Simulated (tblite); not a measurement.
## Geometry relaxation of C₂H₅ClO₂Si

The run: geometry relaxation of C₂H₅ClO₂Si, SMILES Cl[SiH]1OCCO1. Method and program: GFN2-xTB geometry optimisation, gas phase (tblite 0.8.0).

It belongs to a series of runs on one base structure; here: H on Si replaced by Cl.

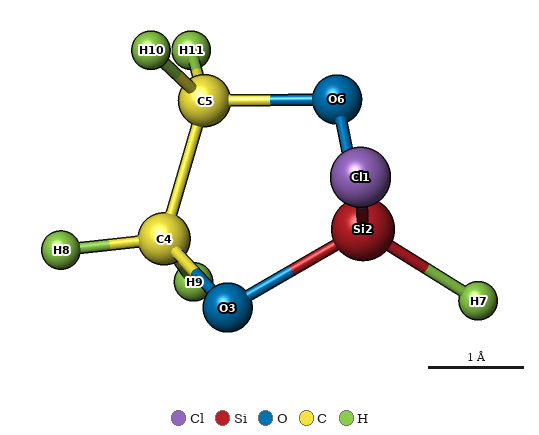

**Figure 1.** The structure as given in the input (ball-and-stick view, seen at a tilt; atoms are numbered from 1 in the order of the input).

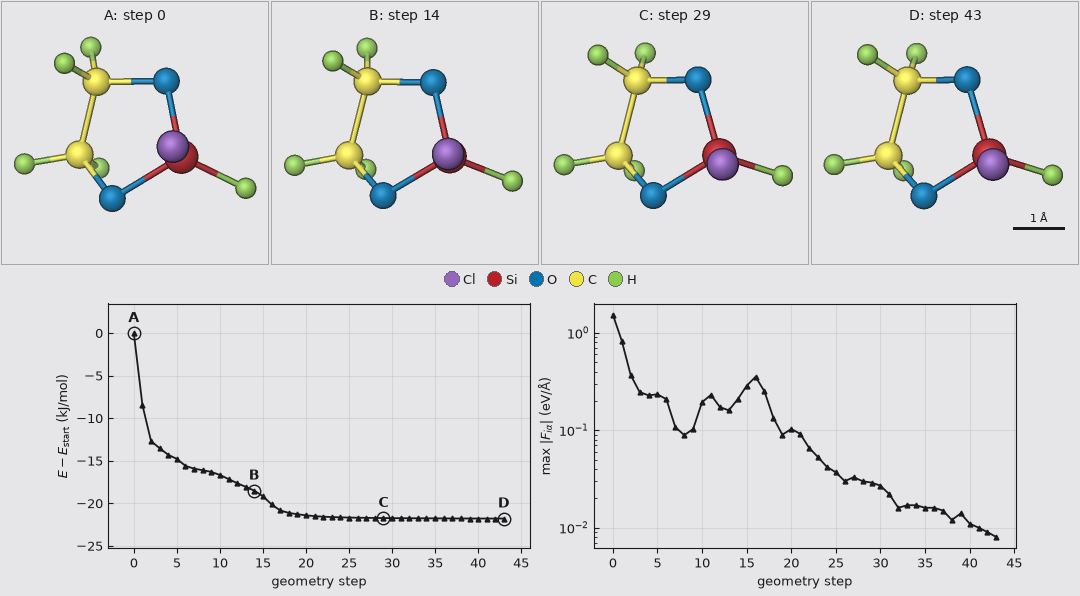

**Figure 2.** Frames of the relaxation (ball-and-stick view, seen at a tilt) above the curves, on which the letters mark them (steps are counted from 0).

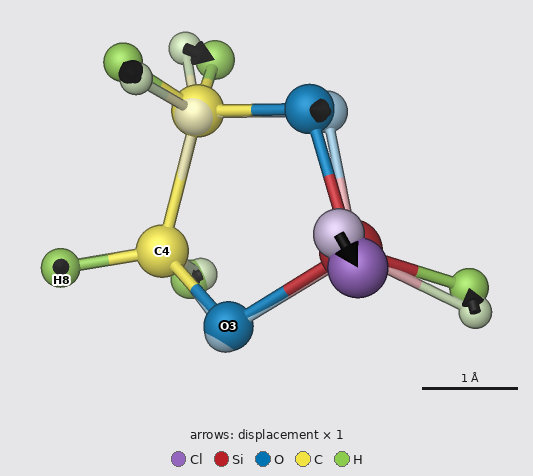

**Figure 3.** Start (faint) and end (solid) with the displacements as black arrows, at true length (ball-and-stick view, seen at a tilt). The two geometries are laid on each other by the best rigid fit. The largest move after the best rigid fit is that of Cl1, 0.41 Å. Largest moves by element: Cl 0.41 Å, H 0.39 Å, O 0.32 Å, Si 0.10 Å, C 0.07 Å. Distances before and after: Cl1–Si2 2.045 → 1.984 Å, O3–C4 1.455 → 1.401 Å, Si2–O3 1.672 → 1.636 Å, C5–O6 1.438 → 1.402 Å. Among the angles that change: Cl1–Si2–O6 107.9° → 113.8°, Si2–O6–C5 106.5° → 112.4°, Si2–O3–C4 106.1° → 111.4°. After 43 geometry steps the energy has fallen by 21.8 kJ/mol. The largest force component goes from 1.5 to 0.008 eV/Å. (Atoms are counted from 1 in the order of the input.)

The input and output of the run follow.

## Input file
```
{"job": {"kind": "relax", "xc": "GFN2-xTB", "basis": "xTB"}, "charge": 0, "multiplicity": 1}
Cl     2.880500     0.023800     0.808900
Si     1.243600    -0.826000    -0.074800
O      0.019200    -0.824100     1.064100
C     -1.082200    -0.081300     0.470500
C     -0.478500     0.925200    -0.493600
O      0.617600     0.273600    -1.158600
H      1.506700    -2.160100    -0.657900
H     -1.654300     0.409700     1.270100
H     -1.732200    -0.802600    -0.039600
H     -0.100700     1.810500     0.030300
H     -1.214100     1.254000    -1.245400
```

The first line tells a small driver script what to run in tblite; the rest is the geometry in Å.

Launched with:
```bash
OMP_NUM_THREADS=1 python <driver script> task.json out
```

## Output
```
step      E/eV     max force
  0    -581.58344    1.752
  1    -581.67110    0.904
  2    -581.71487    0.463
  3    -581.72357    0.270
  4    -581.73158    0.257
  5    -581.73656    0.262
  6    -581.74504    0.285
  7    -581.74845    0.149
  8    -581.75033    0.127
  9    -581.75236    0.139
 10    -581.75611    0.282
 11    -581.76107    0.333
 12    -581.76610    0.231
 13    -581.77058    0.184
 14    -581.77522    0.213
 15    -581.78201    0.392
 16    -581.79195    0.482
 17    -581.79929    0.320
 18    -581.80230    0.159
 19    -581.80393    0.122
 20    -581.80523    0.134
 21    -581.80625    0.128
 22    -581.80694    0.070
 23    -581.80737    0.071
 24    -581.80772    0.060
 25    -581.80798    0.053
 26    -581.80818    0.035
 27    -581.80834    0.035
 28    -581.80849    0.036
 29    -581.80860    0.030
 30    -581.80868    0.029
 31    -581.80875    0.024
 32    -581.80881    0.021
 33    -581.80886    0.021
 34    -581.80891    0.018
 35    -581.80895    0.021
 36    -581.80902    0.020
 37    -581.80908    0.019
 38    -581.80912    0.016
 39    -581.80914    0.015
 40    -581.80916    0.015
 41    -581.80917    0.013
 42    -581.80919    0.011
 43    -581.80920    0.009
```

## Trajectory as extended XYZ (Å, eV, eV/Å), 10 of the 44 frames kept, from step=0 to step=43
```
11
Properties=species:S:1:pos:R:3:forces:R:3 step=0 energy=-581.58344
Cl    2.8805    0.0238    0.8089   -0.4490  -0.4210  -0.2970
Si    1.2436   -0.8260   -0.0748    0.3220   0.1700   0.4020
O     0.0192   -0.8241    1.0641   -0.3340   0.7690  -1.5380
C    -1.0822   -0.0813    0.4705    0.4210  -0.5050   0.8910
C    -0.4785    0.9252   -0.4936    0.1030  -0.0900  -0.8100
O     0.6176    0.2736   -1.1586   -0.5060  -0.2970   1.1390
H     1.5067   -2.1601   -0.6579   -0.2380   0.7370   0.2010
H    -1.6543    0.4097    1.2701    0.2400  -0.1600  -0.1040
H    -1.7322   -0.8026   -0.0396    0.1480   0.1310  -0.0170
H    -0.1007    1.8105    0.0303    0.0200  -0.1600   0.0200
H    -1.2141    1.2540   -1.2454    0.2740  -0.1730   0.1130
11
Properties=species:S:1:pos:R:3:forces:R:3 step=5 energy=-581.73656
Cl    2.8706   -0.0110    0.7981    0.2340  -0.0440   0.1100
Si    1.2635   -0.8054   -0.0521   -0.1020   0.1160   0.0590
O     0.0138   -0.8027    1.0090   -0.1400   0.0250   0.0750
C    -1.0781   -0.0847    0.4786    0.0610  -0.1520   0.1680
C    -0.4853    0.9159   -0.5052    0.0580   0.0090  -0.1680
O     0.6008    0.2539   -1.1152   -0.0290   0.1090  -0.0960
H     1.4837   -2.0979   -0.6471   -0.0380   0.0000  -0.0960
H    -1.6309    0.3981    1.2839    0.0540  -0.0210   0.0750
H    -1.7274   -0.7924   -0.0417   -0.0830  -0.0020  -0.0340
H    -0.1049    1.7929    0.0274   -0.0370   0.0280   0.0100
H    -1.2004    1.2360   -1.2617    0.0230  -0.0680  -0.1030
11
Properties=species:S:1:pos:R:3:forces:R:3 step=10 energy=-581.75611
Cl    2.9199   -0.0496    0.8227   -0.0960  -0.1050  -0.0160
Si    1.2684   -0.7799   -0.0335    0.1090  -0.0680  -0.0550
O     0.0077   -0.8005    1.0142    0.1250  -0.0600   0.0210
C    -1.0804   -0.0937    0.4880   -0.0710   0.1920  -0.1940
C    -0.4917    0.9111   -0.5211   -0.0750   0.0010   0.1530
O     0.6093    0.2684   -1.1120    0.0920   0.0000   0.0990
H     1.4617   -2.0633   -0.6719    0.0010   0.0690  -0.0090
H    -1.6141    0.3913    1.3060   -0.0090   0.0290  -0.0300
H    -1.7492   -0.7867   -0.0359    0.0370  -0.0130   0.0930
H    -0.1303    1.7970    0.0155   -0.1020   0.0180  -0.0760
H    -1.1960    1.2085   -1.2980   -0.0120  -0.0640   0.0130
11
Properties=species:S:1:pos:R:3:forces:R:3 step=14 energy=-581.77522
Cl    2.9653   -0.1336    0.8617   -0.0960  -0.0800  -0.0140
Si    1.2976   -0.7747   -0.0226   -0.2080   0.0440  -0.0150
O     0.0223   -0.7940    1.0111   -0.1120   0.0030   0.0190
C    -1.0799   -0.0856    0.4882    0.0870  -0.1010   0.1450
C    -0.5055    0.9078   -0.5285    0.0690   0.0410  -0.0830
O     0.6510    0.3114   -1.0666   -0.0220   0.1420  -0.0510
H     1.4427   -2.0271   -0.7278    0.0610  -0.0240   0.0080
H    -1.6076    0.4009    1.3107    0.0980   0.0800   0.0030
H    -1.7731   -0.7860    0.0097    0.1420  -0.0480  -0.0570
H    -0.2073    1.8321   -0.0274   -0.0410   0.0760   0.0490
H    -1.2001    1.1516   -1.3346    0.0220  -0.1340  -0.0050
11
Properties=species:S:1:pos:R:3:forces:R:3 step=19 energy=-581.80393
Cl    2.9900   -0.3151    0.9177   -0.0430   0.0140   0.0090
Si    1.2947   -0.7562   -0.0204    0.0690  -0.0280  -0.0570
O     0.0310   -0.7909    1.0181    0.0860   0.0130   0.0280
C    -1.0610   -0.0773    0.5090   -0.0240   0.0400  -0.0240
C    -0.5195    0.9160   -0.5449   -0.0500  -0.0450   0.0730
O     0.7181    0.4299   -0.9905    0.0030   0.0180   0.0450
H     1.4279   -1.9606   -0.8137   -0.0250  -0.0330   0.0170
H    -1.5598    0.4463    1.3255    0.0110  -0.0230   0.0620
H    -1.7579   -0.7967    0.0664    0.0020   0.0900  -0.0830
H    -0.3627    1.9044   -0.0963   -0.0380  -0.0600  -0.0560
H    -1.1954    1.0029   -1.3970    0.0080   0.0120  -0.0130
11
Properties=species:S:1:pos:R:3:forces:R:3 step=24 energy=-581.80772
Cl    2.9899   -0.3471    0.9318    0.0070   0.0230   0.0040
Si    1.3011   -0.7548   -0.0266   -0.0210   0.0160   0.0110
O     0.0419   -0.7857    1.0189   -0.0300  -0.0110  -0.0210
C    -1.0558   -0.0729    0.5150    0.0250  -0.0290   0.0320
C    -0.5265    0.9140   -0.5450    0.0420   0.0220  -0.0360
O     0.7309    0.4563   -0.9682   -0.0010   0.0150  -0.0130
H     1.4182   -1.9555   -0.8280   -0.0220  -0.0250   0.0020
H    -1.5462    0.4462    1.3405    0.0030  -0.0310   0.0070
H    -1.7549   -0.7826    0.0630   -0.0150   0.0020   0.0060
H    -0.4017    1.9126   -0.1175   -0.0070   0.0320  -0.0070
H    -1.1916    0.9722   -1.4098    0.0190  -0.0140   0.0170
11
Properties=species:S:1:pos:R:3:forces:R:3 step=29 energy=-581.80860
Cl    2.9880   -0.3418    0.9329   -0.0010   0.0100  -0.0090
Si    1.3012   -0.7543   -0.0285    0.0120  -0.0090  -0.0010
O     0.0413   -0.7913    1.0147    0.0010  -0.0220  -0.0050
C    -1.0529   -0.0737    0.5163   -0.0120   0.0140  -0.0180
C    -0.5227    0.9165   -0.5449   -0.0190   0.0020   0.0070
O     0.7356    0.4618   -0.9668    0.0010   0.0080   0.0290
H     1.4092   -1.9604   -0.8251   -0.0060   0.0050   0.0050
H    -1.5428    0.4374    1.3469    0.0120   0.0140  -0.0010
H    -1.7572   -0.7769    0.0613    0.0020  -0.0060   0.0030
H    -0.4070    1.9198   -0.1233    0.0110  -0.0120   0.0000
H    -1.1873    0.9658   -1.4095   -0.0010  -0.0030  -0.0100
11
Properties=species:S:1:pos:R:3:forces:R:3 step=33 energy=-581.80886
Cl    2.9890   -0.3422    0.9327    0.0040   0.0060  -0.0070
Si    1.3024   -0.7542   -0.0282   -0.0100   0.0010   0.0040
O     0.0399   -0.7970    1.0114   -0.0110   0.0050   0.0000
C    -1.0530   -0.0735    0.5162    0.0020  -0.0080   0.0060
C    -0.5239    0.9170   -0.5448    0.0150  -0.0080  -0.0050
O     0.7392    0.4683   -0.9590    0.0050   0.0020  -0.0020
H     1.4044   -1.9595   -0.8260    0.0070  -0.0030  -0.0050
H    -1.5381    0.4386    1.3490    0.0050   0.0040  -0.0040
H    -1.7585   -0.7764    0.0628   -0.0130   0.0090   0.0020
H    -0.4106    1.9219   -0.1270   -0.0170  -0.0110   0.0040
H    -1.1853    0.9597   -1.4131    0.0130   0.0030   0.0080
11
Properties=species:S:1:pos:R:3:forces:R:3 step=38 energy=-581.80912
Cl    2.9922   -0.3454    0.9310   -0.0050  -0.0020  -0.0030
Si    1.3029   -0.7544   -0.0265    0.0060  -0.0030  -0.0040
O     0.0368   -0.8032    1.0085    0.0060  -0.0090   0.0000
C    -1.0531   -0.0741    0.5167   -0.0010   0.0050   0.0000
C    -0.5225    0.9149   -0.5456   -0.0080   0.0070   0.0020
O     0.7480    0.4786   -0.9480   -0.0090  -0.0060   0.0020
H     1.4011   -1.9563   -0.8309    0.0100   0.0030   0.0020
H    -1.5301    0.4429    1.3510   -0.0070  -0.0010   0.0030
H    -1.7662   -0.7719    0.0672   -0.0040   0.0070   0.0040
H    -0.4255    1.9224   -0.1310    0.0050   0.0070   0.0060
H    -1.1780    0.9492   -1.4182    0.0060  -0.0080  -0.0120
11
Properties=species:S:1:pos:R:3:forces:R:3 step=43 energy=-581.80920
Cl    2.9931   -0.3482    0.9306   -0.0020  -0.0010   0.0010
Si    1.3033   -0.7546   -0.0266   -0.0020  -0.0010   0.0000
O     0.0359   -0.8061    1.0068   -0.0040   0.0010  -0.0040
C    -1.0532   -0.0735    0.5177   -0.0050   0.0010  -0.0010
C    -0.5233    0.9152   -0.5457    0.0020  -0.0040   0.0010
O     0.7494    0.4817   -0.9439    0.0070   0.0000  -0.0020
H     1.4031   -1.9547   -0.8334    0.0070   0.0020   0.0000
H    -1.5285    0.4442    1.3527    0.0040   0.0000   0.0080
H    -1.7697   -0.7687    0.0701   -0.0030  -0.0010  -0.0010
H    -0.4304    1.9239   -0.1323    0.0010  -0.0010  -0.0080
H    -1.1743    0.9434   -1.4221   -0.0040   0.0040   0.0050
```

## Summary

```csv
quantity,value
outcome,converged
total energy,−581.8092 eV
hardware,"1 CPU thread, shared host"
peak memory,0.18 GiB
```

Timing: the GFN2-xTB geometry optimisation behind this (11 atoms in its input) needed 0.2 s (wall time) on one thread of Arm Neoverse V2. The machine was shared with other jobs, which can slow a run.
